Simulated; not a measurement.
# Gate voltage at the highest density: 1T-HfTe2 monolayer

A layer charged from two gates alike needs a voltage that grows with the carrier density; the slope is e over the total capacitance.

How it was computed: unnamed code, plane waves with PAW datasets (the program's set soft_2), PBE-D3(BJ); isolated slab, charged sheets 5 Å from the outer atoms behind model barriers, atoms held, Fermi-Dirac smearing of 0.02585 eV. The voltage is that of the gates (their mean) against the layer's Fermi level, from the uncharged case, which has no gap over 0.05 eV.

```tsv
run	added electrons (10¹³ per cm²)	gate voltage (V)
run 1	1.00	0.35
run 2	3.00	1.05
run 3	6.00	2.10
run 4	10.00	?
```

Q: Estimate the withheld value from the rows shown.

A least-squares line through the 3 rows shown has slope 0.3500 and intercept 0.0000; no row lies more than 0.01 V off it. The capacitance is 1.602/0.3500 = 4.58 µF/cm², against 3.54 µF/cm² for plates 5 Å apart in vacuum on both sides; it is the larger, as where the added charge has its centre outside the outer atoms (not examined here). At 10.00 it gives 0.3500 × 10.00 + 0.0000 = 3.50 V, beyond the rows fitted. Rounding and scatter of the rows alone allow about ±0.013 V there.

The run itself gives 3.47 V: a miss of −0.03 V, or 0.9 % of the value. The capacitance rises a little towards the highest density.

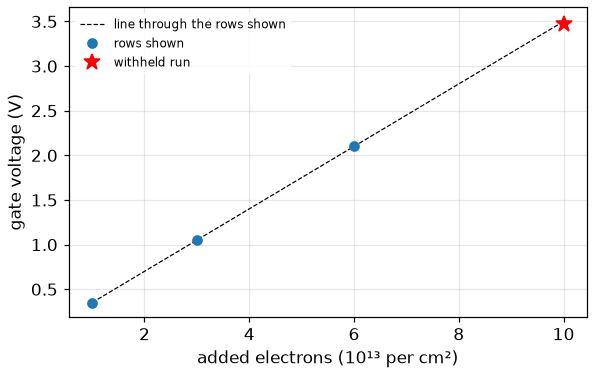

The fit and the withheld run.

Caveats: The gates are model sheets, not atoms, and low densities sample few k-points. Spin-orbit coupling is left out, which changes the bands of elements this heavy.

Measured cost of this study's runs, whether or not they are used above (PBE-D3(BJ), HfTe2, 3 atoms, cutoff 420 eV), all on 4 threads of Arm Neoverse V2, shared host:

| run | charge | k-mesh | wall time |
| --- | --- | --- | --- |
| cell relaxation | 0 | 12×12×1 | 34 s |
| SCF, bands and DOS | 0 | 42×42×1 | 1.7 min |
| SCF | -0.013204 | 42×42×1 | 1.8 min |
| SCF | -0.039612 | 42×42×1 | 1.7 min |
| SCF | -0.079226 | 42×42×1 | 1.8 min |
| SCF | -0.132042 | 42×42×1 | 1.7 min |
| SCF | +0.013204 | 42×42×1 | 1.7 min |
| SCF | +0.039612 | 42×42×1 | 1.7 min |
| SCF, bands and DOS | +0.079226 | 42×42×1 | 2.1 min |
| SCF, bands and DOS | +0.132042 | 42×42×1 | 2 min |

[Logs are printed without paths, hosts, clocks, repeated set-up lines and the standing remarks that a program may print on its own settings, such as how far it seeks lower states.]
